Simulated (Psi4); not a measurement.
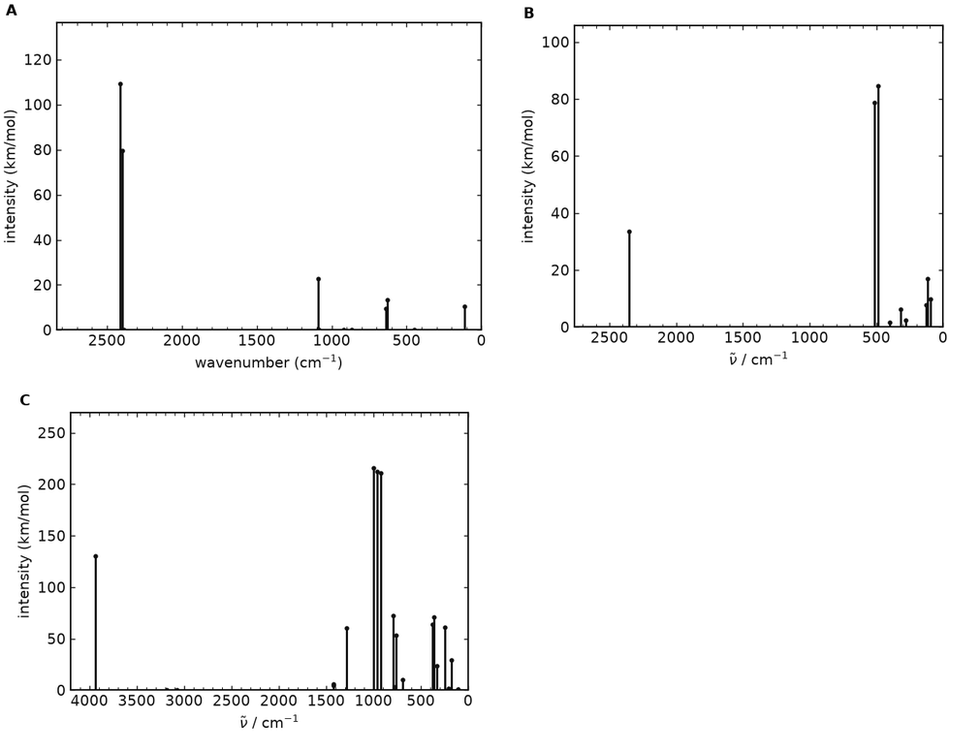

Unscaled harmonic wavenumbers and double-harmonic intensities, PBE0/def2-SVP (dispersion D4) with Psi4, at a geometry relaxed at this level, isolated molecule. Modes within 2 cm⁻¹ of each other count as one line, with their intensities summed.

**Which panel belongs to which molecule?**
1. CCl₂GaN, SMILES N#[C][Ga]([Cl])[Cl], singlet
2. P₂H₄, SMILES PP
3. CH₄F₂OSi, SMILES C[Si](O)(F)F

A: 2 (most intense lines at 2414.1, 2397.1 and 1092.6 cm⁻¹)
B: 1 (most intense lines at 488.5, 512.4 and 2350.4 cm⁻¹)
C: 3 (most intense lines at 996.8, 962.7 and 919.2 cm⁻¹)

Limits of at least one run: double-zeta basis.

Cost: 3 timed runs behind this needed 2.3 to 14 min of wall time each, on one thread of Intel Xeon Platinum 8259CL (Skylake/Cascade Lake) or Intel Xeon at 2.5 GHz (Skylake/Cascade Lake). Shared hosts.
